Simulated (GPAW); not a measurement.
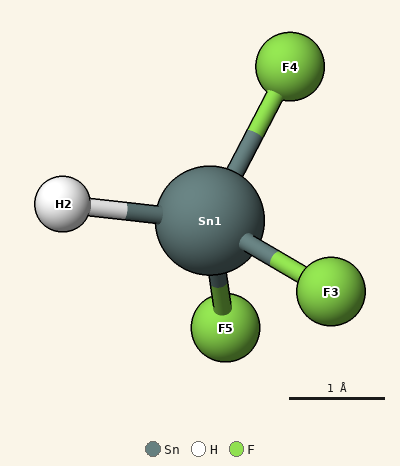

The structure (ball-and-stick view, seen at a tilt; atoms are numbered from 1 in the order of the input). Sticks mark near contacts. Bond lengths as drawn: F–Sn 1.91 Å and H–Sn 1.67 Å.

# Calculation of the molecule and its ions of SnHF₃

The run: calculation of the molecule and its ions of SnHF₃, SMILES [H][Sn]([F])([F])[F]. Method and program: BP86/real-space grid, RKS, dispersion D3(0), scalar-relativistic datasets (GPAW 26.7.0).

The run did not end well. The geometry comes from this level: GFN2-xTB.

## Input file (ipea.py)
```python
import numpy as np
from ase import Atoms
from ase.calculators.mixing import SumCalculator
from ase.units import Bohr
from dftd3.ase import DFTD3
from gpaw import GPAW, setup_paths
from gpaw.atom.configurations import parameters
from gpaw.atom.generator import Generator

# Structure
positions_bohr = np.array(
              [[  0.002192,  -0.003609,   0.299484],
               [  0.020900,  -0.031936,   3.459181],
               [  3.256508,   0.018349,  -1.273997],
               [ -1.648333,   2.836422,  -1.211881],
               [ -1.631249,  -2.819226,  -1.272768]])
atoms = Atoms(["Sn", "H", "F", "F", "F"], positions=positions_bohr * Bohr)
atoms.center(vacuum=5.5)

# Generate the setups first
for symbol in ["F", "H", "Sn"]:
    Generator(symbol, xcname="GGA_X_B88+GGA_C_P86", scalarrel=True, nofiles=True, txt=None).run(**parameters[symbol])
setup_paths.insert(0, ".")

energies = {}
for name, charge, unpaired in [("neutral", 0, 0), ("oxidised", 1, 1), ("reduced", -1, 1)]:
    atoms.set_initial_magnetic_moments([unpaired / len(atoms)] * len(atoms))
    gpaw_calc = GPAW(mode="fd",
                     h=0.22,
                     xc="GGA_X_B88+GGA_C_P86",
                     charge=charge,
                     occupations={"name": "fermi-dirac", "width": 0.0, "fixmagmom": unpaired > 0},
                     eigensolver="davidson",
                     maxiter=120,
                     symmetry="off",
                     txt="-")
    atoms.calc = SumCalculator([DFTD3(method="BP86", damping="d3zero"), gpaw_calc])
    energies[name] = atoms.get_potential_energy()
    print(f'{name:10} {energies[name]:12.5f} eV')

ip = energies["oxidised"] - energies["neutral"]
print(f"Vertical IP: {ip:.3f} eV")
ea = energies["neutral"] - energies["reduced"]
print(f"Vertical EA             {ea:.3f} eV")
```

Hardware: 1 thread of Arm Neoverse V1, 24 GiB of memory available, shared host.

Run as:
```bash
python ipea.py
```

## Output
```
__  _  _
 | _ |_)|_||  |
 |__||  | ||/\| - 26.7.0

units:  Angstrom and eV
cores:  1
OpenMP: False

Versions:
  Python: 3.12.14
  ASE:    3.29.0
  Numpy:  2.5.5
  Scipy:  1.18.1
  Libxc:  7.0.0

        _gpaw.cpython-312-aarch64-linux-gnu.so

Input parameters:
  mode=FD(),
  charge=0.0,
  eigensolver=Davidson(niter=2),
  h=0.22,
  maxiter=120,
  occupations=Occupations(name='fermi-dirac', width=0.0, fixmagmom=False),
  symmetry=Symmetry(point_group=False, time_reversal=False),
  xc=XC(name='GGA_X_B88+GGA_C_P86')

Diagonalizing LCAO Hamiltonian
Converting LCAO to fd mode
          .--------------------------------.
         /|                                |
        / |                                |
       /  |                                |
      /   |                                |
     /    |                                |
    /     |                                |
   /      |                                |
  /       |                                |
 *        |                                |
 |        |                                |
 |        |          H                     |
 |        |                                |
 |        |                                |
 |        |         FSn                    |
 |        |              F                 |
 |        |       F                        |
 |        .--------------------------------.
 |       /                                /
 |      /                                /
 |     /                                /
 |    /                                /
 |   /                                /
 |  /                                /
 | /                                /
 |/                                /
 *--------------------------------*

Atoms  # Å, Bohr magnetons
|   | symbol |        x |        y |        z |    initial magnetic moments |
|---|--------|----------|----------|----------|-----------------------------|
| 0 |     Sn | 6.373420 | 6.989960 | 6.332650 | ( 0.0000,  0.0000,  0.0000) |
| 1 |      H | 6.383320 | 6.974970 | 8.004690 | ( 0.0000,  0.0000,  0.0000) |
| 2 |      F | 8.095530 | 7.001580 | 5.500000 | ( 0.0000,  0.0000,  0.0000) |
| 3 |      F | 5.500000 | 8.492840 | 5.532870 | ( 0.0000,  0.0000,  0.0000) |
| 4 |      F | 5.509040 | 5.500000 | 5.500650 | ( 0.0000,  0.0000,  0.0000) |

Unit cell  # Å
| periodic |         x |         y |         z |   lengths |    angles |
|----------|-----------|-----------|-----------|-----------|-----------|
|       no | 13.595530 |  0.000000 |  0.000000 | 13.595530 | 90.000000 |
|       no |  0.000000 | 13.992840 |  0.000000 | 13.992840 | 90.000000 |
|       no |  0.000000 |  0.000000 | 13.504690 | 13.504690 | 90.000000 |

Number of symmetries: 1
Symmetry operations  # r_c * U_cc + t_c -> r_c
|   | kind |            matrix            |
|---|------|------------------------------|
| 0 |  E   |  1, 0, 0,  0, 1, 0,  0, 0, 1 |

BZ-sampling:
  Number of BZ points: 1
  Number of IBZ points: 1

  Monkhorst-Pack size: [1, 1, 1]
  Monkhorst-Pack shift: [0, 0, 0]

K-points  # in reciprocal-cell coordinates
|   |                                coordinates |     weight |
|---|--------------------------------------------|------------|
| 0 | (  0.00000000,   0.00000000,   0.00000000) | 1.00000000 |

Uniform wave function grid shape: (np.int64(59), np.int64(63), np.int64(59))
Spin-components: 1 (collinear spins)
Bands:           22
Projectors:      24
Spin-degeneracy: 2
Datatype:        float64

  Storage: CPU
  Wave functions: 38_597_328 bytes (38_597_328 per core)

Parallelization:
  kpt:    1
  domain: 1
  band:   1

Density:
  Valence electrons: 36.0
  Components: 1
  Grid points: [60 64 60]
  Charge: 0.0  # |e|

Potential:
  Grid points: [60 64 60]

species:
  Sn:
    name:    Tin
    Z:       50.0
    valence: 14
    core:    36
    charge:  0.0  # [|e|]
    file:    Sn.GGA_X_B88+GGA_C_P86
    compensation charges:
      type: gauss
      rc: 0.38  # [Å]
      lmax: 2
    cutoffs:
      filter: 2.23  # [Å]
      core: 2.35  # [Å]
    projectors
    | kind |    occ | energy [eV] | rcut [Å] |
    |------|--------|-------------|----------|
    |   5s |  2.000 |     -10.701 |    1.201 |
    |   5p |  2.000 |      -3.839 |    1.270 |
    |   4d | 10.000 |     -25.924 |    1.185 |
    |    s |        |      16.510 |    1.201 |
    |    p |        |      23.372 |    1.270 |
    |    d |        |       1.288 |    1.185 |

    Using partial waves for Sn as LCAO basis

  H:
    name:    Hydrogen
    Z:       1.0
    valence: 1
    core:    0
    charge:  0.0  # [|e|]
    file:    H.GGA_X_B88+GGA_C_P86
    compensation charges:
      type: gauss
      rc: 0.15  # [Å]
      lmax: 2
    cutoffs:
      filter: 0.85  # [Å]
      core: 0.53  # [Å]
    projectors
    | kind |    occ | energy [eV] | rcut [Å] |
    |------|--------|-------------|----------|
    |   1s |  1.000 |      -6.636 |    0.476 |
    |    s |        |      20.576 |    0.476 |
    |    p |        |       0.000 |    0.476 |

    Using partial waves for H as LCAO basis

  F:
    name:    Fluorine
    Z:       9.0
    valence: 7
    core:    2
    charge:  0.0  # [|e|]
    file:    F.GGA_X_B88+GGA_C_P86
    compensation charges:
      type: gauss
      rc: 0.20  # [Å]
      lmax: 2
    cutoffs:
      filter: 1.14  # [Å]
      core: 0.74  # [Å]
    projectors
    | kind |    occ | energy [eV] | rcut [Å] |
    |------|--------|-------------|----------|
    |   2s |  2.000 |     -29.987 |    0.635 |
    |   2p |  5.000 |     -11.203 |    0.635 |
    |    s |        |      -2.776 |    0.635 |
    |    p |        |      16.008 |    0.635 |
    |    d |        |       0.000 |    0.635 |

    Using partial waves for F as LCAO basis

Reference energy: -176203.685081  # eV

eigensolver:
  Davidson
  Converge bands: occupied
  niter=2

density mixing:
  MSR1-Mixer
  Pratt-step length: 0.05
  Maximum mixing coefficient: 0.75
  Old densities: 10
  SVD Regularization: 0.005
  Good broyden scale: 1.0
  Trust region scale: 1.0
  Backstep threshold: 4.0
  History deletion threshold: 6.0
  Fourier metric: weight=20.0, sigma=0.015

occupation numbers:
  # Zero width

FastPoissonSolver using
    Stencil: 6*3+1=19 point O(h^6) finite-difference Laplacian
    FFT axes: []
    FST axes: [np.int64(0), np.int64(2), np.int64(1)]

xc functional:
  name: GGA_X_B88+GGA_C_P86 with 2 nearest neighbor stencil
interpolation: tri-quintic # 5. degree polynomial

Initialization done in: 1.789 s

convergence criteria:
- Maximum [total energy] change in last 3 cyles: 0.0005 eV / valence electron
- Maximum integral of absolute [dens]ity change: 0.0001 electrons / valence electron
- Maximum integral of absolute [eigenst]ate change: 4e-08 eV^2 / valence electron
maximum number of iterations: 120

SCF iterations
|iter     |     time |      energy | eigst |  dens |
|---------|----------|-------------|-------|-------|
|iter:   1| 00:00:03 |  -24.907063 | +0.49 |       |
|iter:   2| 00:00:04 |  -24.174270 | -0.26 | -0.97 |
|iter:   3| 00:00:05 |  -21.913787 | +0.26 | -1.02 |
|iter:   4| 00:00:07 |  -21.878617 | -0.60 | -1.50 |
|iter:   5| 00:00:08 |  -21.878861 | -1.27 | -1.78 |
|iter:   6| 00:00:10 |  -21.880562c| -1.88 | -2.33 |
|iter:   7| 00:00:11 |  -21.881201c| -2.50 | -2.79 |
|iter:   8| 00:00:12 |-16118.724810 | +5.01 | -3.04 |
|iter:   9| 00:00:14 |-46502.842838 | +5.91 | +0.27 |
|iter:  10| 00:00:15 |-54132.791701 | +5.87 | +0.29 |
[... 100 lines of further cycles ...]
|iter: 111| 00:02:36 |-7309804706.871917 |+16.53 | +0.27 |
|iter: 112| 00:02:37 |-7098519439.954926 |+16.42 | +0.30 |
|iter: 113| 00:02:38 |-1510294366.755277 |+15.37 | +0.30 |
|iter: 114| 00:02:40 |-1407838871.006917 |+15.17 | +0.20 |
|iter: 115| 00:02:41 |-1057433103.889859 |+15.03 | +0.20 |
|iter: 116| 00:02:43 |-490383860.288772 |+14.42 | +0.18 |
|iter: 117| 00:02:44 |-251225682.351718 |+14.19 | +0.17 |
|iter: 118| 00:02:45 |-44590641.343555 |+12.29 | +0.16 |
|iter: 119| 00:02:47 |-30068761.417709 |+11.91 | +0.19 |
|iter: 120| 00:02:48 |-13543643.834401 |+11.37 | +0.21 |
gpaw.KohnShamConvergenceError
```

## Outcome

| quantity | value |
| --- | --- |
| outcome | not converged |
| wall time | 2.8 min |
| peak memory | 0.57 GiB |

The run did not converge. Its last values are not results. Further notes kept with the run: datasets made with stock radii, not tested.
